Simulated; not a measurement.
The system is Ag(111).

The structure is that after relaxation.

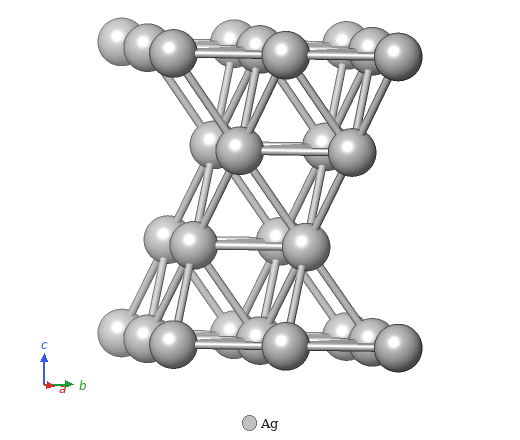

The structure (silver light grey). 2×2×1 cells are drawn. Some periodic images of atoms are drawn too.

The cell holds 4 atoms: 4 Ag. Its edges and angles: a = 2.892 Å, b = 2.892 Å, c = 25.084 Å, α = 90.0°, β = 90.0°, γ = 60.0°. Vacuum lies along c.

```xyz
4
Lattice="2.8921 0.0000 0.0000 1.4460 2.5046 0.0000 0.0000 0.0000 25.0841" Properties=species:S:1:pos:R:3
Ag    0.0000    0.0000    9.0000
Ag    1.4460    0.8349   11.3614
Ag    2.8921    1.6697   13.7500
Ag    0.0000    0.0000   16.1612
```

Level of theory: plane-wave DFT, PBE, built-in PAW. Settings: cutoff 420 eV, 12×12×1 k-mesh, smearing width 0.1 eV, metal Ag, face 111, adsorbate F, site fcc, 4 layers, coverage 0. Values taken over the cell's volume include its vacuum.

Running mean over 2.361 Å of the planar mean; the ramp of the sawtooth is left out.

Q: Give the electron's electrostatic potential energy less the Fermi level against z at this level of theory.

In the vacuum the potential turns flat, and its height over the Fermi level, 4.47 eV, is the work function of the face beside that plateau.

Electron's electrostatic potential energy less the Fermi level against z:

```tsv
z (Å)	electron's electrostatic potential energy less the Fermi level (eV)
4	4.45
6	4.38
8	-2.25
10	-6.03
12	-5.92
14	-5.97
16	-5.86
18	2.97
20	4.46
22	4.47
```

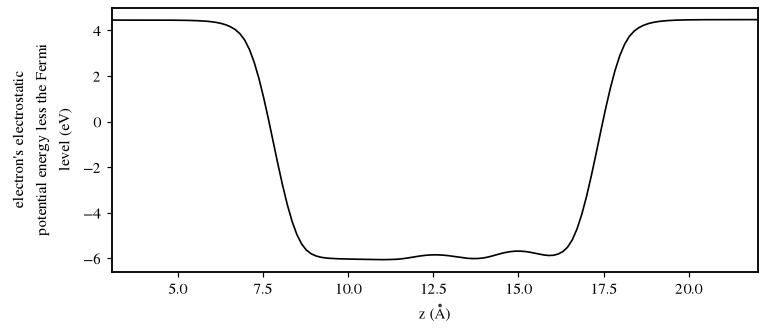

Electron's electrostatic potential energy less the Fermi level against z.

Measured cost of this study's runs, whether or not they are used above (PBE, cutoff 420 eV), all on 4 threads of Arm Neoverse V1, shared host:

| run | formula | atoms | k-mesh | wall time |
| --- | --- | --- | --- | --- |
| relaxation of atoms | Ag | 4 | 12×12×1 | 11 s |
| relaxation of atoms and DOS | Ag16F | 17 | 6×6×1 | 2.4 min |
| relaxation of atoms | Ag4F | 5 | 12×12×1 | 16 s |

[Logs are printed without paths, hosts, clocks, repeated set-up lines and the standing remarks that a program may print on its own settings, such as how far it seeks lower states.]

[Hosts, paths, dates, database ids (printed as entryN), source tags and the programs' standing remarks are cut or masked in the printed files.]

[Maps of the electrostatic potential energy from the program leave out the sawtooth potential of an applied field or a dipole correction, so their vacuum need not be flat; planar profiles and work functions include it.]
